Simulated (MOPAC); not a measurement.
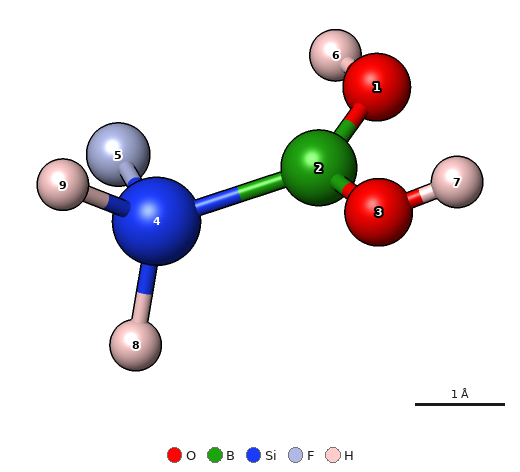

*The structure as given in the input (ball-and-stick view, seen at a tilt; atoms are numbered from 1 in the order of the input).*

Bond lengths as drawn: B–O 1.35 to 1.36 Å, B–Si 1.97 Å, F–Si 1.64 Å, H–O 0.96 Å and H–Si 1.46 Å.

## Polarizability calculation, with input and output: BSiH₄O₂F

- system: BSiH₄O₂F, SMILES OB(O)[SiH2]F
- method: MNDOD, closed shell (MOPAC 23.2.5)

The geometry comes from this level: GFN2-xTB.

Input file (calc.mop):
```
MNDOD STATIC SCFCRT=0.01 1SCF THREADS=1 AUX(PRECISION=6)


O  -0.01160 1  1.43470 1  1.02470 1
B   0.45980 1  0.27490 1  0.48740 1
O   1.66160 1 -0.15060 1  0.93250 1
Si -0.49930 1 -0.78560 1 -0.86910 1
F  -1.84250 1  0.09000 1 -1.20560 1
H  -0.85990 1  1.74830 1  0.71480 1
H   2.06700 1  0.41820 1  1.59170 1
H   0.09700 1 -0.95360 1 -2.19480 1
H  -1.07210 1 -2.07630 1 -0.48150 1
```

File mol.sdf:
```

     RDKit          3D

  9  8  0  0  0  0  0  0  0  0999 V2000
   -0.0116    1.4347    1.0247 O   0  0  0  0  0  0  0  0  0  0  0  0
    0.4598    0.2749    0.4874 B   0  0  0  0  0  0  0  0  0  0  0  0
    1.6616   -0.1506    0.9325 O   0  0  0  0  0  0  0  0  0  0  0  0
   -0.4993   -0.7856   -0.8691 Si  0  0  0  0  0  4  0  0  0  0  0  0
   -1.8425    0.0900   -1.2056 F   0  0  0  0  0  0  0  0  0  0  0  0
   -0.8599    1.7483    0.7148 H   0  0  0  0  0  0  0  0  0  0  0  0
    2.0670    0.4182    1.5917 H   0  0  0  0  0  0  0  0  0  0  0  0
    0.0970   -0.9536   -2.1948 H   0  0  0  0  0  0  0  0  0  0  0  0
   -1.0721   -2.0763   -0.4815 H   0  0  0  0  0  0  0  0  0  0  0  0
  2  1  1  0
  3  2  1  0
  4  2  1  0
  5  4  1  0
  6  1  1  0
  7  3  1  0
  8  4  1  0
  9  4  1  0
M  END
$$$$
```

Run on 1 thread of AMD EPYC (Zen 3), 192 GiB of memory available, shared host.

Run as:
```bash
obabel mol.sdf -omop -xk "MNDOD STATIC SCFCRT=0.01 1SCF THREADS=1 AUX(PRECISION=6)" -O calc.mop
mopac calc.mop
```

The program's output:
```
MOPAC v23.2.5
MNDOD CALCULATION RESULTS

 *  MNDOD      - The MNDOD Hamiltonian to be used
 *  STATIC     - CALCULATE STATIC FIELD POLARIZABILITIES
 *  1SCF       - DO 1 SCF AND THEN STOP
 *  THREADS=1  - MULTI-THREADING NOT USED
 *  SCFCRT     - DEFAULT SCF CRITERION REPLACED BY   0.100E-01
 *  AUX        - OUTPUT AUXILIARY INFORMATION
MNDOD STATIC SCFCRT=0.01 1SCF THREADS=1 AUX(PRECISION=6)

   ATOM   CHEMICAL          X               Y               Z
  NUMBER   SYMBOL      (ANGSTROMS)     (ANGSTROMS)     (ANGSTROMS)

     1       O         -0.01160000  *   1.43470000  *   1.02470000  *
     2       B          0.45980000  *   0.27490000  *   0.48740000  *
     3       O          1.66160000  *  -0.15060000  *   0.93250000  *
     4      Si         -0.49930000  *  -0.78560000  *  -0.86910000  *
     5       F         -1.84250000  *   0.09000000  *  -1.20560000  *
     6       H         -0.85990000  *   1.74830000  *   0.71480000  *
     7       H          2.06700000  *   0.41820000  *   1.59170000  *
     8       H          0.09700000  *  -0.95360000  *  -2.19480000  *
     9       H         -1.07210000  *  -2.07630000  *  -0.48150000  *

          CARTESIAN COORDINATES

    NO.       ATOM           X           Y           Z

     1         O         -0.0116      1.4347      1.0247
     2         B          0.4598      0.2749      0.4874
     3         O          1.6616     -0.1506      0.9325
     4        Si         -0.4993     -0.7856     -0.8691
     5         F         -1.8425      0.0900     -1.2056
     6         H         -0.8599      1.7483      0.7148
     7         H          2.0670      0.4182      1.5917
     8         H          0.0970     -0.9536     -2.1948
     9         H         -1.0721     -2.0763     -0.4815

           Empirical Formula: H4 O2 B Si F  =     9 atoms

      MOLECULAR POINT GROUP   :   Cs

      RHF CALCULATION, NO. OF DOUBLY OCCUPIED LEVELS = 15

  SCF CRITERION =    0.1000E-01

 -------------------------------------------------------------------------------
 MNDOD STATIC SCFCRT=0.01 1SCF THREADS=1 AUX(PRECISION=6)

     1SCF WAS SPECIFIED, SO BFGS WAS NOT USED
     SCF FIELD WAS ACHIEVED

                              MNDOD CALCULATION

          FINAL HEAT OF FORMATION =       -239.37942 KCAL/MOL =   -1001.56348 KJ/MOL

          COSMO AREA              =        120.86 SQUARE ANGSTROMS
          COSMO VOLUME            =        109.92 CUBIC ANGSTROMS

          IONIZATION POTENTIAL    =         12.167759 EV
          HOMO LUMO ENERGIES (EV) =        -12.168  0.652
          NO. OF FILLED LEVELS    =         15
          MOLECULAR WEIGHT        =         93.9243         POINT GROUP:  Cs

          MOLECULAR DIMENSIONS (Angstroms)

            Atom       Atom       Distance
            H     7    F     5     4.81838
            H     6    H     8     3.93430
            H     6    H     9     2.22248

          SCF CALCULATIONS        =          1

          WALL-CLOCK TIME         =      0.016 SECONDS
          COMPUTATION TIME        =      0.012 SECONDS

   ATOM   CHEMICAL          X               Y               Z
  NUMBER   SYMBOL      (ANGSTROMS)     (ANGSTROMS)     (ANGSTROMS)

     1       O         -0.01160000  *   1.43470000  *   1.02470000  *
     2       B          0.45980000  *   0.27490000  *   0.48740000  *
     3       O          1.66160000  *  -0.15060000  *   0.93250000  *
     4      Si         -0.49930000  *  -0.78560000  *  -0.86910000  *
     5       F         -1.84250000  *   0.09000000  *  -1.20560000  *
     6       H         -0.85990000  *   1.74830000  *   0.71480000  *
     7       H          2.06700000  *   0.41820000  *   1.59170000  *
     8       H          0.09700000  *  -0.95360000  *  -2.19480000  *
     9       H         -1.07210000  *  -2.07630000  *  -0.48150000  *

                             CARTESIAN COORDINATES

   1    O       -0.011600000     1.434700000     1.024700000
   2    B        0.459800000     0.274900000     0.487400000
   3    O        1.661600000    -0.150600000     0.932500000
   4   Si       -0.499300000    -0.785600000    -0.869100000
   5    F       -1.842500000     0.090000000    -1.205600000
   6    H       -0.859900000     1.748300000     0.714800000
   7    H        2.067000000     0.418200000     1.591700000
   8    H        0.097000000    -0.953600000    -2.194800000
   9    H       -1.072100000    -2.076300000    -0.481500000

           Empirical Formula: H4 O2 B Si F  =     9 atoms

      MOLECULAR POINT GROUP   :   Cs

                  EIGENVALUES
 -45.42023 -43.37765 -41.39408 -22.49733 -20.66375 -19.31853 -17.54770 -17.04892
 -16.27684 -15.59564 -15.30316 -14.81585 -13.15753 -12.77328 -12.16776   0.65192
   0.96082   2.47009   3.12443   3.24353   3.98691   4.63902   6.58947   7.35059
  12.46728  12.74410  13.02573  13.35714  15.37350

              NET ATOMIC CHARGES AND DIPOLE CONTRIBUTIONS

  ATOM NO.   TYPE          CHARGE      No. of ELECS.   s-Pop       p-Pop       d-Pop
    1          O          -0.245916        6.2459     1.75798     4.48793
    2          B          -0.235075        3.2351     1.23978     1.99530
    3          O          -0.189776        6.1898     1.76272     4.42706
    4         Si           1.072883        2.9271     0.97237     1.59560     0.35915
    5          F          -0.294418        7.2944     1.81689     5.47752
    6          H           0.226337        0.7737     0.77366
    7          H           0.208408        0.7916     0.79159
    8          H          -0.270580        1.2706     1.27058
    9          H          -0.271862        1.2719     1.27186
 DIPOLE           X         Y         Z       TOTAL
 POINT-CHG.     0.421     0.226     0.467     0.668
 HYBRID         0.204     0.904     0.785     1.214
 SUM            0.625     1.130     1.252     1.799

          ATOMIC ORBITAL ELECTRON POPULATIONS

     Atom    s        px        py        pz      x^2-y^2     xz        z^2       yz        xy
    1  O   1.75798   1.36095   1.46238   1.66460
    2  B   1.23978   0.68071   0.65567   0.65892
    3  O   1.76272   1.37817   1.55620   1.49269
    4 Si   0.97237   0.46705   0.54035   0.58820   0.08686   0.08492   0.05791   0.04733   0.08213
    5  F   1.81689   1.74898   1.84032   1.88823
    6  H   0.77366
    7  H   0.79159
    8  H   1.27058
    9  H   1.27186

    THE F-F METHOD IS PERFORMED USING BOTH AN ENERGY
    AND DIPOLE MOMENT EXPANSION.  THESE RESULTS ARE
    LISTED BELOW AS "H.o.F." AND "Dipole", RESPECTIVELY.

          MOLECULAR WEIGHT =   93.92

          ROTATIONAL CONSTANTS IN CM(-1)

          A =    0.23298676   B =    0.08409654   C =    0.06311506

           PRINCIPAL MOMENTS OF INERTIA IN UNITS OF 10**(-40)*GRAM-CM**2

          A =      120.1527   B =      332.8792   C =      443.5390

 ROTATION MATRIX FOR ORIENTATION OF MOLECULE:

         0.719219   -0.510248   -0.471562
         0.249002    0.822930   -0.510670
         0.648631    0.249864    0.718920

          CARTESIAN COORDINATES

    NO.       ATOM         X         Y         Z

     1         O        1.2176    1.3574    0.0195
     2         B        0.9193    0.0282    0.0032
     3         O        1.9664   -0.8240   -0.0263
     4        Si       -0.9144   -0.6941    0.0218
     5         F       -1.8807    0.6278   -0.0339
     6         H        0.4845    1.9709    0.0365
     7         H        2.8272   -0.3980   -0.0340
     8         H       -1.3873   -1.4678   -1.1267
     9         H       -1.3964   -1.3671    1.2297
  SCF CRITERION =    0.1000E-01

 ENERGY OF "REORIENTED" SYSTEM WITHOUT FIELD:     -239.37945 Kcal/mol

 APPLIED ELECTRIC FIELD MAGNITUDE:         0.10284 VOLTS PER ANGSTROM
    Step  1 of 36 done (+X)
    Step  2 of 36 done (-X)
    Step  3 of 36 done (+2X)
    Step  4 of 36 done (-2X)
    Step  5 of 36 done (+Y)
    Step  6 of 36 done (-Y)
    Step  7 of 36 done (+2Y)
    Step  8 of 36 done (-2Y)
    Step  9 of 36 done (+Y+X)

                     H.o.F.         Dipole

     X             -0.436103      -0.435911
     Y             -0.451550      -0.451821
     X             -0.008314      -0.008452

 MAGNITUDE:         0.627816       0.627879  (A.U.)
                    1.595631       1.595791  (DEBYE)

 Polarizability Tensor from Heat of Formation:

                     1          2          3
 ------------------------------------------
          1  37.881426
          2   0.457962  35.475470
          3  -0.387298   0.285372  18.141367

    ROOT NO.    1           2           3

            18.12878    35.39836    37.97113

         1   0.01999    -0.17828    -0.98378
         2  -0.01697     0.98377    -0.17862
         3   0.99966     0.02027     0.01664

 Polarizability Tensor from Dipole Moment:

                     1          2          3
 ------------------------------------------
          1  38.150274
          2   0.213666  35.813901
          3  -0.299913   0.371083  18.562413

    ROOT NO.    1           2           3

            18.54971    35.80363    38.17325

         1   0.01553    -0.08774    -0.99602
         2  -0.02168     0.99588    -0.08807
         3   0.99964     0.02296     0.01357

 Average Polarizability from:     H.o.F         Dipole
                               30.499421      30.842196  A.U.
                                4.519404       4.570197  ANG.**3
                            9.038564D-24   9.140146D-24  ESU

 *                    *
 * JOB ENDED NORMALLY *
 *                    *

 TOTAL JOB TIME:             0.11 SECONDS

 == MOPAC DONE ==
```

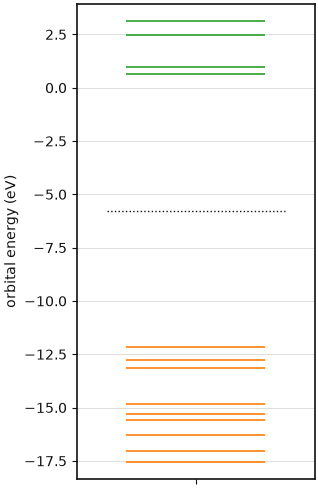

*Orbital energies near the frontier; the dotted line parts filled from empty levels, and levels within 0.02 eV of each other stand side by side.*

Highest filled −12.17 eV, lowest empty 0.65 eV, 12.82 eV apart.

Key numbers:

| quantity | value |
| --- | --- |
| outcome | converged |
| heat of formation | −239.38 kcal/mol |
| basis functions | 29 |
| HOMO | −12.17 eV |
| LUMO | 0.65 eV |
| dipole moment | 1.80 D |
| peak memory | 0.11 GiB |

Remarks:

Settings chosen away from the usual ones: scfcrt. These settings are looser than, or depart from, a standard set-up, so the numbers are not reference values for this system. MOPAC's energies along a path are heats of formation.
